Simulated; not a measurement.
# Si3SnSe4: one candidate of a structure search

Aim: relax a trial structure of Si3SnSe4 and see where it ends.

Computed with an electronic-structure code (DFT PBE, scalar-relativistic, plane waves, PAW, unless a step's input says otherwise).

## 1. The structure to begin with

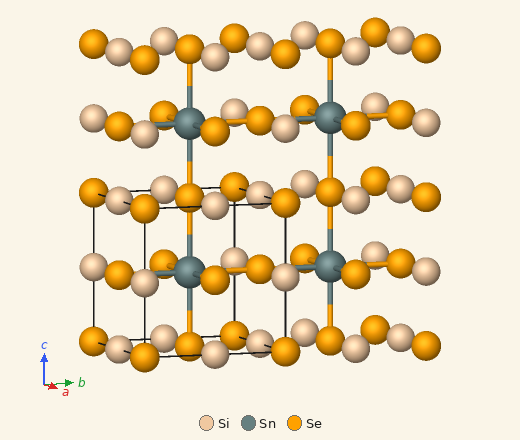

The starting structure, seen slightly off an axis (silicon light orange, tin teal, selenium orange). 1×2×2 cells are drawn. Atoms on the faces are drawn again on the opposite ones.

Structure file:

```cif
data_structure
_symmetry_space_group_name_H-M 'Pm-3m'
_symmetry_Int_Tables_number 221
_cell_length_a 5.3474
_cell_length_b 5.3474
_cell_length_c 5.3474
_cell_angle_alpha 90.000
_cell_angle_beta 90.000
_cell_angle_gamma 90.000
_cell_volume 152.90
loop_
_atom_site_label
_atom_site_type_symbol
_atom_site_symmetry_multiplicity
_atom_site_Wyckoff_symbol
_atom_site_fract_x
_atom_site_fract_y
_atom_site_fract_z
_atom_site_occupancy
Si1 Si 3 d 0.50000 0.00000 0.00000 1
Sn1 Sn 1 b 0.50000 0.50000 0.50000 1
Se1 Se 3 c 0.00000 0.50000 0.50000 1
Se2 Se 1 a 0.00000 0.00000 0.00000 1
```

Recipe of the guess: ordered mixture on the cation sites of rock salt (Pm-3m, No. 221). Lengths come from tabulated atomic sizes and are only a guess.

## 2. Probe: one point on a coarse mesh

Contents of input.yaml:

```yaml
crystal:
  lattice:
    - [5.34736131, 0.0, 0.0]
    - [0.0, 5.34736131, 0.0]
    - [0.0, 0.0, 5.34736131]
  atoms:
    - { symbol: Si, position: [0.5, 0.0, 0.0] }
    - { symbol: Si, position: [0.0, 0.5, 0.0] }
    - { symbol: Si, position: [0.0, 0.0, 0.5] }
    - { symbol: Sn, position: [0.5, 0.5, 0.5] }
    - { symbol: Se, position: [0.0, 0.5, 0.5] }
    - { symbol: Se, position: [0.5, 0.0, 0.5] }
    - { symbol: Se, position: [0.5, 0.5, 0.0] }
    - { symbol: Se, position: [0.0, 0.0, 0.0] }
basis:
  ecutwfc: 420
kpoints:
  mp_grid: { grid: [4, 4, 4] }
hamiltonian:
  xc: pbe
scf:
  occupations: { method: gaussian, width: 0.1 }
  lower_state_search: "off"
output:
  forces: true
  stress: true
  eigenvalues: true
```

On the command line:

```bash
$ dft run input.yaml --threads 1 --pin off --max-ram 2048MiB --backend cpu --events-out ev --progress --plain --runs-dir out
```

The log of the run, shortened:

```text
Warning: RAYON_NUM_THREADS=1 ignored (pool sized by the plan → 1); use --threads N
[...]
Pseudopotentials: kind: paw
Pseudopotential: Si, paw, valence charge 4, recommended cutoff 420 eV (normal), Si.paw
Pseudopotential: Sn, paw, valence charge 14, recommended cutoff 420 eV (normal), Sn.paw
Pseudopotential: Se, paw, valence charge 16, recommended cutoff 420 eV (normal), Se.paw
Functional definition: PBE
[...]
Crystal: 8 atoms, lattice volume = 152.904 Å³
Basis set: ecut = 420 eV, 2945 PW (Γ), exchange–correlation on 72×72×72 points (8 copies of the dense FFT grid, shifted against one another)
Bands: 54, of which v1, the nominal top of the filled ones, is band 45 counted from 1 (44 counted from 0)
Symmetry: 48 space group operations
Space group: Pm-3m (ITA 221), of the structure as read, at distance tolerance 5.3e-5 Å
k-points: 10 of 64
[...]
SCF iter   1: F=—  HF=-29806.897195 eV  |F-HF|=—  |Δ(HF+E_count)|=         —  Δρ=2.17e-3  dr2=1.87e-2  ethr=1.77e-3  ⟨swp⟩=7.8  Hψ=2174  notcnv=0
[...]
SCF iter   7: F=-29806.891180 eV  HF=-29806.891180 eV  |F-HF|=3.97e-9  |Δ(HF+E_count)|=   1.16e-8  Δρ=2.65e-6  dr2=9.01e-9  ethr=1.11e-10  ⟨swp⟩=4.7  Hψ=1968  notcnv=0
[...]
SCF converged after 7 iterations
Free energy (F): -29806.891180 eV
[...]
E sigma→0 (E₀):  -29806.890840 eV
Entropy (-TS):   -0.000679 eV (-0.085 meV/atom)
Fermi energy:    11.526573 eV
[...]
--- Forces (eV/Å), atoms counted from 1 ---
  atom   1  Si    -0.00000000     0.00000000    -0.00000000
  atom   2  Si     0.00000000     0.00000000     0.00000000
  atom   3  Si    -0.00000000     0.00000000     0.00000000
  atom   4  Sn     0.00000000     0.00000000    -0.00000000
  atom   5  Se     0.00000000     0.00000000     0.00000000
  atom   6  Se     0.00000000    -0.00000000     0.00000000
  atom   7  Se     0.00000000     0.00000000    -0.00000000
  atom   8  Se    -0.00000000    -0.00000000     0.00000000
[...]
--- Stress (GPa, compression-positive) ---
       13.182855       0.000000       0.000000
       -0.000000      13.182855       0.000000
       -0.000000       0.000000      13.182855
  P = ⅓ Tr σ = 13.1829 GPa (131.829 kbar)
--- Band table (eV; the first three rows and the last of 10) ---
[...]
```

It took 6 s on 1 thread of Arm Neoverse V1, shared host; peak memory 0.41 GiB.

Read-out: pressure 13.2 GPa, largest force 0.00 eV/Å, gap on this mesh 0.27 eV. A guess like this is first relaxed loosely on the coarse mesh.

## 3. Coarse relaxation

input.yaml: that of step 2 with these lines changed.

```diff
@@ -27 +27,6 @@
   eigenvalues: true
+relax:
+  adjacent_minimum: "off"
+  f_tol: 0.04
+  max_steps: 70
+  cell: { stress_tol: 0.4 }
```

On the command line:

```bash
$ dft run input.yaml --threads 1 --pin off --max-ram 2048MiB --backend cpu --events-out ev --progress --plain --runs-dir out
```

The log of the run:

```text
Warning: RAYON_NUM_THREADS=1 ignored (pool sized by the plan → 1); use --threads N
Engine: dft, aarch64-unknown-linux-gnu
[... 5 set-up lines as earlier in the session ...]
  parameter kappa = 0.804
  parameter beta = 0.06672455060314922
  exchange = pbe_x(kappa = kappa, mu = beta*pi^2/3)
  correlation = pbe_c(beta = beta)
Crystal: 8 atoms, lattice volume = 152.904 Å³
Basis set: ecut = 420 eV, 2945 PW (Γ), exchange–correlation on 72×72×72 points (8 copies of the dense FFT grid, shifted against one another)
Bands: 54, of which v1, the nominal top of the filled ones, is band 45 counted from 1 (44 counted from 0)
[... 2 set-up lines as earlier in the session ...]
k-points: 10 of 64
Non-local potential: Si, projectors of the file, l = 0: 2, l = 1: 2, l = 2: 2
Non-local potential: Sn, projectors of the file, l = 0: 2, l = 1: 2, l = 2: 2, l = 3: 2
Non-local potential: Se, projectors of the file, l = 0: 2, l = 1: 2, l = 2: 3, l = 3: 1
PAW form: soft (Blöchl's): semilocal exchange-correlation on the pseudo side does not see the compensation charge
PAW one-centre angular grid: Si, 110 points (default); XC on 64 Gauss nodes
PAW one-centre angular grid: Sn, 590 points (default); XC on 64 Gauss nodes
PAW one-centre angular grid: Se, 590 points (default); XC on 64 Gauss nodes
Initial density: superposition of atomic densities (neutral atoms: chi_scale 0, normalization atom), corrected by the library's trained network
Initial wavefunctions: pseudopotential atomic-orbital guess
Functional: x = pbe(κ = 0.804, μ = 0.2195149727645171), c = pbe(β = 0.06672455060314922)
SCF iter   1: F=—  HF=-29806.897200 eV  |F-HF|=—  |Δ(HF+E_count)|=         —  Δρ=2.17e-3  dr2=1.87e-2  ethr=1.77e-3  ⟨swp⟩=7.8  Hψ=2174  notcnv=0
preconditioner: auto → Resta (q_TF=auto, 2.498 Å⁻¹)  ε∞=5.1  [insulator: Δε(μ)=0.259 eV  Ē_g=9.330 eV  σ=0.100 eV  W_gap=0.93  n_scr=32 (ndim 8)  ℏωp=19.0 eV  f_vac=0.000  D(μ)=0.14/eV (n_scr^D=0)  ε∞_Penn≈5.1]
SCF iter   2: F=—  HF=-29806.891858 eV  |F-HF|=—  |Δ(HF+E_count)|=   5.34e-3  Δρ=1.08e-3  dr2=2.99e-3  ethr=2.08e-5  ⟨swp⟩=2.0  Hψ=865  notcnv=0
SCF iter   3: F=—  HF=-29806.891284 eV  |F-HF|=—  |Δ(HF+E_count)|=   5.74e-4  Δρ=2.62e-4  dr2=2.21e-4  ethr=3.32e-6  ⟨swp⟩=2.1  Hψ=728  notcnv=0
SCF iter   4: F=—  HF=-29806.891248 eV  |F-HF|=—  |Δ(HF+E_count)|=   3.53e-5  Δρ=1.04e-4  dr2=1.82e-5  ethr=2.45e-7  ⟨swp⟩=2.0  Hψ=671  notcnv=0
SCF iter   5: F=—  HF=-29806.891180 eV  |F-HF|=—  |Δ(HF+E_count)|=   6.79e-5  Δρ=2.51e-5  dr2=1.03e-6  ethr=2.02e-8  ⟨swp⟩=2.0  Hψ=764  notcnv=0
SCF iter   6: F=—  HF=-29806.891180 eV  |F-HF|=—  |Δ(HF+E_count)|=   5.50e-7  Δρ=8.93e-6  dr2=1.43e-7  ethr=1.11e-10  ⟨swp⟩=9.7  Hψ=2589  notcnv=0
SCF iter   7: F=-29806.891180 eV  HF=-29806.891180 eV  |F-HF|=3.85e-9  |Δ(HF+E_count)|=   1.16e-8  Δρ=2.64e-6  dr2=8.95e-9  ethr=1.11e-10  ⟨swp⟩=4.7  Hψ=1968  notcnv=0
SCF 1 converged in 7 iterations: F = -29806.891180 eV  dr2 = 8.95e-9
relax step   1: F+E_penalty+E_count = -29806.89117991 eV  Δ(F+E_penalty+E_count) = +0.000e0 eV  max|allowed force component| = 2.278e-28 eV/Å  Δτ_max = 0.0000 Å  P = +13.183 GPa  Ω = 152.904 Å³  (7 SCF iters, dr2 threshold 1.00e-7 eV, accepted)
Crystal: 8 atoms, lattice volume = 176.374 Å³
Basis set: ecut = 420 eV, 3407 PW (Γ), exchange–correlation on 72×72×72 points (8 copies of the dense FFT grid, shifted against one another)
Initial density: handed on by an earlier stage of this run
Initial wavefunctions: those handed on with the density
iter 1 solved again at ethr=1.45e-4 eV; its pass at ethr=3.10e-3 eV (dr2=1.31e-1 eV) is discarded
SCF iter   1: F=—  HF=-29807.828683 eV  |F-HF|=—  |Δ(HF+E_count)|=         —  Δρ=6.52e-3  dr2=1.30e-1  ethr=1.45e-4  ⟨swp⟩=1.9  Hψ=3130  notcnv=0
preconditioner: auto → Resta (q_TF=auto, 2.439 Å⁻¹)  ε∞=5.2  [insulator: Δε(μ)=0.507 eV  Ē_g=8.644 eV  σ=0.100 eV  W_gap=1.00  n_scr=32 (ndim 8)  ℏωp=17.7 eV  f_vac=0.001  D(μ)=0.00/eV (n_scr^D=0)  ε∞_Penn≈5.2]
SCF iter   2: F=—  HF=-29807.802219 eV  |F-HF|=—  |Δ(HF+E_count)|=   2.65e-2  Δρ=3.06e-3  dr2=2.56e-2  ethr=1.44e-4  ⟨swp⟩=2.0  Hψ=713  notcnv=0
SCF iter   3: F=—  HF=-29807.800387 eV  |F-HF|=—  |Δ(HF+E_count)|=   1.83e-3  Δρ=1.05e-3  dr2=2.64e-3  ethr=2.85e-5  ⟨swp⟩=2.0  Hψ=983  notcnv=0
SCF iter   4: F=—  HF=-29807.801033 eV  |F-HF|=—  |Δ(HF+E_count)|=   6.46e-4  Δρ=3.78e-4  dr2=4.21e-4  ethr=2.93e-6  ⟨swp⟩=2.0  Hψ=840  notcnv=0
SCF iter   5: F=—  HF=-29807.801353 eV  |F-HF|=—  |Δ(HF+E_count)|=   3.20e-4  Δρ=1.15e-4  dr2=1.68e-5  ethr=4.68e-7  ⟨swp⟩=2.0  Hψ=990  notcnv=0
SCF iter   6: F=—  HF=-29807.801386 eV  |F-HF|=—  |Δ(HF+E_count)|=   3.23e-5  Δρ=3.19e-5  dr2=2.24e-6  ethr=1.87e-8  ⟨swp⟩=2.0  Hψ=990  notcnv=0
SCF iter   7: F=-29807.801383 eV  HF=-29807.801383 eV  |F-HF|=4.95e-7  |Δ(HF+E_count)|=   2.98e-6  Δρ=1.53e-5  dr2=2.91e-7  ethr=8.89e-10  ⟨swp⟩=8.6  Hψ=2773  notcnv=0
SCF 2 converged in 7 iterations: F = -29807.801383 eV  dr2 = 2.91e-7
relax step   2: F+E_penalty+E_count = -29807.80138327 eV  Δ(F+E_penalty+E_count) = -9.102e-1 eV  max|allowed force component| = 2.989e-29 eV/Å  Δτ_max = 0.0000 Å  P = +0.803 GPa  Ω = 176.374 Å³  energy of the carried Pulay correction = -3.877e-3 eV  (7 SCF iters, dr2 threshold 8.00e-7 eV, accepted)
Crystal: 8 atoms, lattice volume = 178.145 Å³
Basis set: ecut = 420 eV, 3431 PW (Γ), exchange–correlation on 72×72×72 points (8 copies of the dense FFT grid, shifted against one another)
iter 1 solved again at ethr=7.54e-7 eV; its pass at ethr=3.10e-3 eV (dr2=6.78e-4 eV) is discarded
SCF iter   1: F=—  HF=-29807.806410 eV  |F-HF|=—  |Δ(HF+E_count)|=         —  Δρ=4.37e-4  dr2=6.12e-4  ethr=7.54e-7  ⟨swp⟩=3.1  Hψ=2677  notcnv=0
preconditioner: auto → Resta (q_TF=auto, 2.435 Å⁻¹)  ε∞=5.2  [insulator: Δε(μ)=0.490 eV  Ē_g=8.551 eV  σ=0.100 eV  W_gap=1.00  n_scr=32 (ndim 8)  ℏωp=17.6 eV  f_vac=0.000  D(μ)=0.00/eV (n_scr^D=0)  ε∞_Penn≈5.2]
SCF iter   2: F=—  HF=-29807.806549 eV  |F-HF|=—  |Δ(HF+E_count)|=   1.39e-4  Δρ=1.94e-4  dr2=1.12e-4  ethr=6.80e-7  ⟨swp⟩=2.0  Hψ=658  notcnv=0
SCF iter   3: F=—  HF=-29807.806537 eV  |F-HF|=—  |Δ(HF+E_count)|=   1.19e-5  Δρ=6.78e-5  dr2=1.11e-5  ethr=1.25e-7  ⟨swp⟩=2.0  Hψ=984  notcnv=0
SCF iter   4: F=—  HF=-29807.806540 eV  |F-HF|=—  |Δ(HF+E_count)|=   2.41e-6  Δρ=2.53e-5  dr2=1.89e-6  ethr=1.23e-8  ⟨swp⟩=2.0  Hψ=975  notcnv=0
SCF iter   5: F=-29807.806540 eV  HF=-29807.806540 eV  |F-HF|=9.72e-8  |Δ(HF+E_count)|=   5.04e-7  Δρ=7.43e-6  dr2=7.59e-8  ethr=8.89e-10  ⟨swp⟩=7.2  Hψ=2457  notcnv=0
SCF 3 converged in 5 iterations: F = -29807.806540 eV  dr2 = 7.59e-8
relax step   3: F+E_penalty+E_count = -29807.80654014 eV  Δ(F+E_penalty+E_count) = -5.157e-3 eV  max|allowed force component| = 8.835e-29 eV/Å  Δτ_max = 0.0000 Å  P = +0.185 GPa  Ω = 178.145 Å³  energy of the carried Pulay correction = -4.147e-3 eV  (5 SCF iters, dr2 threshold 8.00e-7 eV, accepted)
Basis set: ecut = 420 eV, 3431 PW (Γ), exchange–correlation on 80×80×80 points (8 copies of the dense FFT grid, shifted against one another)
Initial wavefunctions: pseudopotential atomic-orbital guess (no wavefunctions were taken with the density)
iter 1 solved again at ethr=1.35e-7 eV; its pass at ethr=3.10e-3 eV (dr2=1.21e-4 eV) is discarded
SCF iter   1: F=—  HF=-29807.791774 eV  |F-HF|=—  |Δ(HF+E_count)|=         —  Δρ=1.11e-3  dr2=5.19e-5  ethr=1.35e-7  ⟨swp⟩=3.2  Hψ=3420  notcnv=0
preconditioner: auto → Resta (q_TF=auto, 2.435 Å⁻¹)  ε∞=5.2  [insulator: Δε(μ)=0.486 eV  Ē_g=8.548 eV  σ=0.100 eV  W_gap=1.00  n_scr=32 (ndim 8)  ℏωp=17.6 eV  f_vac=0.000  D(μ)=0.00/eV (n_scr^D=0)  ε∞_Penn≈5.2]
SCF iter   2: F=—  HF=-29807.806100 eV  |F-HF|=—  |Δ(HF+E_count)|=   1.43e-2  Δρ=5.61e-4  dr2=1.27e-5  ethr=5.77e-8  ⟨swp⟩=2.0  Hψ=724  notcnv=0
SCF iter   3: F=—  HF=-29807.810923 eV  |F-HF|=—  |Δ(HF+E_count)|=   4.82e-3  Δρ=3.56e-5  dr2=2.10e-7  ethr=1.42e-8  ⟨swp⟩=2.0  Hψ=715  notcnv=0
SCF iter   4: F=—  HF=-29807.810943 eV  |F-HF|=—  |Δ(HF+E_count)|=   1.96e-5  Δρ=4.37e-6  dr2=2.73e-8  ethr=2.33e-10  ⟨swp⟩=2.0  Hψ=990  notcnv=0
SCF iter   5: F=—  HF=-29807.810943 eV  |F-HF|=—  |Δ(HF+E_count)|=   1.12e-7  Δρ=1.88e-6  dr2=7.05e-9  ethr=5.69e-12  ⟨swp⟩=7.3  Hψ=2307  notcnv=0
SCF iter   6: F=-29807.810943 eV  HF=-29807.810943 eV  |F-HF|=5.46e-10  |Δ(HF+E_count)|=   1.52e-8  Δρ=6.04e-7  dr2=1.00e-9  ethr=5.69e-12  ⟨swp⟩=4.0  Hψ=1775  notcnv=0
SCF 4 converged in 6 iterations: F = -29807.810943 eV  dr2 = 1.00e-9
relax step   4: F+E_penalty+E_count = -29807.81094295 eV  Δ(F+E_penalty+E_count) = -4.403e-3 eV  max|allowed force component| = 5.951e-29 eV/Å  Δτ_max = 0.0000 Å  P = +0.191 GPa  Ω = 178.145 Å³  stress off target by 1.91e-1 GPa  SCF on the basis re-selected at this cell (its energy is not comparable with the rows above)  (6 SCF iters)
basis re-selected at this cell: Δ(F+E_penalty+E_count) = -4.403e-3 eV, ΔP = +0.006 GPa vs the last step (what re-selecting the basis moved, of the pressure what is left beyond the Pulay correction that the steps carried, after the strain that the cell walked since its last selection, with what the two solves' SCF thresholds leave and, on support functions, any second-order correction that the steps lacked; it is no measure of the basis error at this ecutwfc). The dense FFT grid was sized anew with the basis: this SCF ran on 40×40×40 points, the steps before it on 36×36×36, so part of this shift can come from that change (see relax.cell in the input reference). This SCF's stress stands 1.91e-1 GPa from its target on what of the cell is left free (relax.cell.stress_tol is 4.00e-1 GPa) and its largest allowed force component is 5.95e-29 eV/Å (relax.f_tol is 4.00e-2 eV/Å): within both
SCF converged after 6 iterations
Free energy (F): -29807.810943 eV
Harris-Foulkes:  -29807.810943 eV  (|F-HF|=5.46e-10)
Internal energy: -29807.810928 eV  (E = F + TS)
E sigma→0 (E₀):  -29807.810935 eV
Entropy (-TS):   -0.000015 eV (-0.002 meV/atom)
Fermi energy:    9.248224 eV
--- Per-component energies (eV) ---
  E_band       = -1572.445355
  E_kinetic    = 767.649432
  E_local      = -11277.398283  (includes V_loc(G=0)·N_el)
  E_nonlocal   = -2334.121755
  E_hartree    = 5690.066805
  E_xc         = -963.386271
  E_vxc        = -626.187990  (∫ρ·V_xc dr)
  E_paw        = -13315.186127  (= ΣΔE_a)
  E_vpaw       = 517.479754  (= ΣTr[D̂ρ^β])
  E_aug_tail   = -0.002387  (compensation charges beyond the density's cutoff)
  E_ewald      = -8375.432342
  E_smearing   = -0.000015  (= −TS)
  E_closure    = -0.000000  (closes the sum)
  Σ components = -29807.810943   (vs F -29807.810943, Δ=0.00e0)
--- Forces (eV/Å), atoms counted from 1 ---
  atom   1  Si    -0.00000000     0.00000000     0.00000000
  atom   2  Si    -0.00000000     0.00000000    -0.00000000
  atom   3  Si    -0.00000000    -0.00000000    -0.00000000
  atom   4  Sn     0.00000000    -0.00000000     0.00000000
  atom   5  Se     0.00000000     0.00000000     0.00000000
  atom   6  Se     0.00000000    -0.00000000     0.00000000
  atom   7  Se     0.00000000    -0.00000000     0.00000000
  atom   8  Se     0.00000000     0.00000000    -0.00000000
  max |Σ_I F_I| component: 6.25e-29 eV/Å
--- Stress (GPa, compression-positive) ---
        0.190641      -0.000000      -0.000000
       -0.000000       0.190641       0.000000
       -0.000000       0.000000       0.190641
  P = ⅓ Tr σ = 0.1906 GPa (1.906 kbar)
--- Band table (eV; the first three rows and the last of 10) ---
  k-point 0: bands = ["-39.1602", "-39.1602", "-39.1596", "-39.1596", "-39.1596", "-39.1350", "-39.1350", "-39.1348", "-39.1345", "-39.1345", "-39.1345", "-39.1343", "-39.1341", "-39.1341", "-39.1326", "-39.1326", "-39.1326", "-39.1321", "-39.1321", "-39.1321", "-12.6116", "-12.6116", "-12.5618", "-12.5618", "-12.5618", "-5.7969", "-4.1344", "-4.1264", "-4.1264", "2.6203", "2.6203", "2.6203", "2.7415", "2.7415", "3.0129", "4.5592", "4.8242", "4.8242", "4.8242", "4.8419", "4.8419", "4.8419", "6.6645", "6.6645", "6.6645", "11.4617", "11.4617", "11.4617", "13.0333", "13.0333", "13.0333", "14.3007", "14.3007", "14.3007"]
  k-point 1: bands = ["-39.1602", "-39.1602", "-39.1596", "-39.1596", "-39.1596", "-39.1350", "-39.1350", "-39.1348", "-39.1345", "-39.1345", "-39.1345", "-39.1343", "-39.1341", "-39.1341", "-39.1326", "-39.1325", "-39.1325", "-39.1322", "-39.1322", "-39.1321", "-12.6116", "-12.6080", "-12.5621", "-12.5621", "-12.5618", "-5.6057", "-4.4404", "-4.1029", "-4.0896", "2.0365", "2.0690", "2.1249", "2.8520", "2.8520", "3.5114", "4.3665", "4.3665", "4.4964", "5.0404", "5.0404", "6.2331", "6.3119", "6.3119", "6.4008", "8.0288", "10.8261", "11.7228", "12.2594", "12.4041", "12.4041", "12.8347", "13.0722", "13.0722", "13.6534"]
  k-point 2: bands = ["-39.1602", "-39.1602", "-39.1596", "-39.1596", "-39.1596", "-39.1350", "-39.1349", "-39.1348", "-39.1345", "-39.1345", "-39.1345", "-39.1342", "-39.1341", "-39.1341", "-39.1326", "-39.1324", "-39.1324", "-39.1324", "-39.1324", "-39.1321", "-12.6116", "-12.6043", "-12.5624", "-12.5624", "-12.5618", "-5.1354", "-5.0260", "-4.0725", "-4.0512", "1.5940", "1.6353", "2.3924", "2.5110", "3.4216", "3.4216", "3.5931", "3.5931", "5.5515", "5.5515", "5.6662", "5.6662", "6.9312", "7.1080", "8.1234", "8.4573", "9.9619", "10.3245", "11.1936", "11.7412", "12.3990", "12.5925", "13.3441", "13.3441", "13.7017"]
  k-point 9: bands = ["-39.1602", "-39.1602", "-39.1596", "-39.1596", "-39.1596", "-39.1349", "-39.1349", "-39.1349", "-39.1346", "-39.1345", "-39.1345", "-39.1341", "-39.1341", "-39.1341", "-39.1324", "-39.1324", "-39.1324", "-39.1323", "-39.1323", "-39.1323", "-12.6004", "-12.6004", "-12.5630", "-12.5630", "-12.5630", "-4.5140", "-4.5140", "-4.5140", "-4.3474", "0.0150", "0.2682", "0.2682", "0.2682", "6.7312", "6.7312", "6.7312", "6.7978", "6.7978", "6.7978", "6.8359", "6.8359", "8.9937", "9.0025", "9.0025", "9.0025", "9.4907", "9.4907", "9.4907", "9.5615", "9.5615", "9.6275", "9.6275", "9.6275", "10.1848"]
--- Relaxed structure (3 steps of the walk, 3 accepted, 1 SCFs on fresh bases) ---
  F+E_penalty+E_count = -29807.81094295 eV   max|allowed force component| = 5.951e-29 eV/Å   (the final SCF, on the basis selected at the relaxed cell)
  cell:  # Å, volume = 178.1449 Å³
    - [5.626752622254761, 3.209883240645399e-35, -7.7037197775489426e-34]
    - [1.0592614694129797e-33, 5.626752622254761, 0.0]
    - [-7.7037197775489426e-34, 0.0, 5.626752622254761]
  atoms:
    - { symbol: Si, position: [0.49999999999999994, 5.042303607015896e-34, 5.452440008588079e-48] }
    - { symbol: Si, position: [-1.2725813865316337e-33, 0.49999999999999994, -3.841755129153967e-34] }
    - { symbol: Si, position: [-3.5776344640238876e-33, -2.7612614990791102e-33, 0.49999999999999994] }
    - { symbol: Sn, position: [0.49999999999999994, 0.49999999999999994, 0.49999999999999994] }
    - { symbol: Se, position: [-1.0804936300743201e-33, 0.49999999999999994, 0.49999999999999994] }
    - { symbol: Se, position: [0.49999999999999994, 1.2725813865323064e-33, 0.49999999999999994] }
    - { symbol: Se, position: [0.49999999999999994, 0.49999999999999994, 3.841755129153857e-34] }
    - { symbol: Se, position: [2.5691737426216885e-33, -4.562084215869649e-34, -4.913516159260672e-47] }
```

Run time: 27 s. Hardware: 1 thread of Arm Neoverse V1, shared host; peak memory 0.45 GiB.

Step by step:

```
step  energy from step 1 (eV/cell)  largest force component (eV/Å)  pressure (GPa)  volume (Å³)
   1                        0.0000                          0.0000           13.18       152.90
   2                       -0.9102                          0.0000            0.80       176.37
   3                       -0.9154                          0.0000            0.18       178.14
   4                       -0.9198                          0.0000            0.19       178.14
```

Step 1 is the start. Step 4 repeats the geometry before it on a plane-wave basis chosen anew for that cell, so its energy need not be comparable with the rows above.

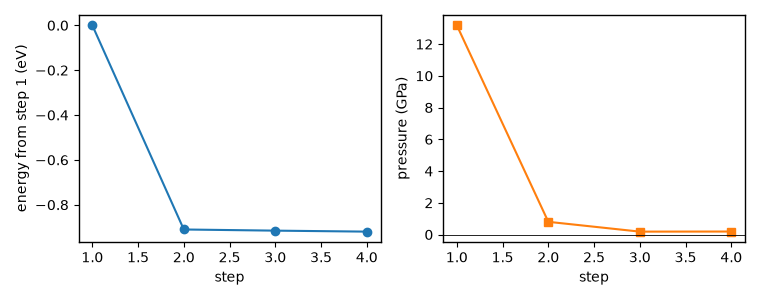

Energy and pressure along the relaxation.

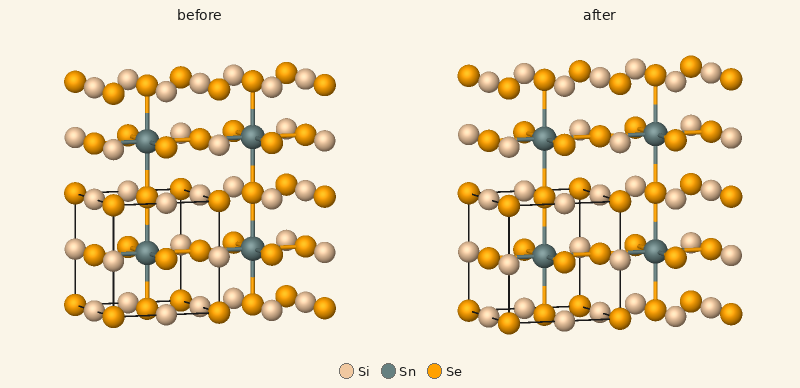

Before and after, at one scale.

|  | before | after | change |
| --- | --- | --- | --- |
| a (Å) | 5.347 | 5.627 | +5.2 % |
| b (Å) | 5.347 | 5.627 | +5.2 % |
| c (Å) | 5.347 | 5.627 | +5.2 % |
| volume (Å³/atom) | 19.11 | 22.27 | +16.5 % |
| shortest distance (Å) | 2.674 | 2.813 | +5.2 % |
| space group (0.01 Å) | Pm-3m | Pm-3m | same |

The run keeps the 48 symmetry operations of the start, so it could not have lowered the symmetry.

(Continued in part 2 of 2.)
